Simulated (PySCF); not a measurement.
CH6N···NH3 (SMILES C[NH3+].N) (charge +1)

```xyz
12

C     0.7668    0.0548    0.0739
N    -0.6665   -0.2294   -0.1661
H     0.8478    0.8762    0.7937
H     1.2310    0.3509   -0.8726
H     1.2689   -0.8337    0.4697
H    -1.1382   -0.5181    0.6939
H    -1.1847    0.6680   -0.5616
H    -0.7882   -0.9906   -0.8379
N    -1.8674    2.0077   -1.1348
H    -1.8109    2.0749   -2.1508
H    -2.8594    2.0627   -0.9040
H    -1.4464    2.8626   -0.7716
```

Geometry: PBE0-D3(BJ)/def2-SVPD.

Computed with wB97M-D3(BJ)/def2-TZVPD, SCF density, gas phase (PySCF 2.14.0).

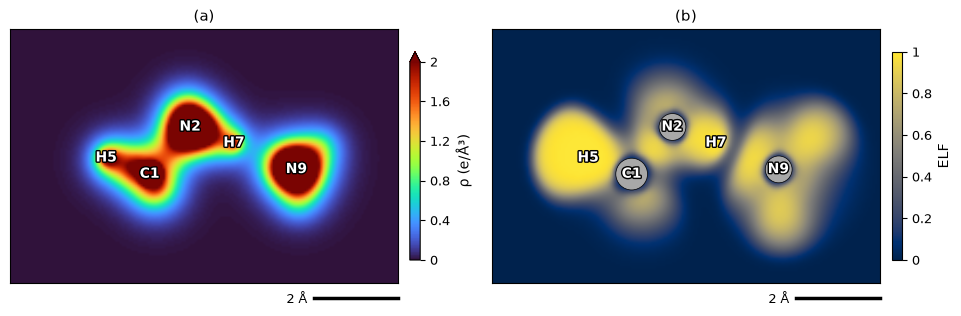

Figure 1. (a) electron density; (b) ELF on the plane of atoms N2, C1 and H5. Grey discs cover the atomic cores in the ELF map.

### What do the fields say about this system?

Atoms in the plane: C, N and H. N9···H7 (1.61 Å): the density falls to about 0.47 e/Å³ on the way; the ELF peaks at about 0.95 between the atoms; a closed-shell contact with the geometry of a hydrogen bond. C–N (1.48 Å): ρ is about 1.8 e/Å³ halfway; the ELF peaks at about 0.95 between the atoms: a covalent bond. C–H (1.09 Å): ρ at the midpoint is about 2 e/Å³; the ELF climbs to about 1 towards the hydrogen, as it does in any bond to H: a covalent bond by its length.

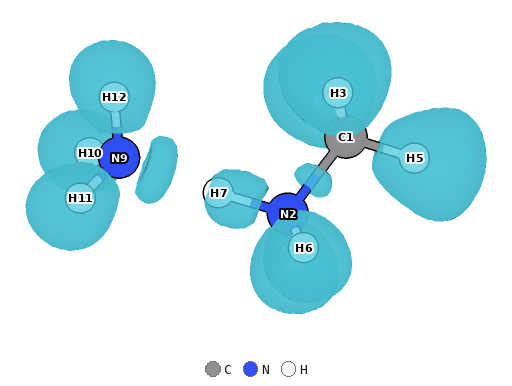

Figure 2. Isosurface of the electron localisation function at 0.85 (cyan), seen across its widest extent. Only the valence region is drawn (cores and ρ < 0.01 e/Å³ removed).

### Identify the bonds, lone pairs and shells in this picture.

The surface consists of one region between bonded C–N atoms (shared pairs), nine regions around hydrogen nuclei and one lobe on N, pointing away from the bonds (lone pairs).

The PySCF run behind this (12 atoms in its input) took 20 s of wall time on one thread of AMD EPYC 9R45, with a peak memory of 0.63 GiB. The host was shared, so the time is rough.
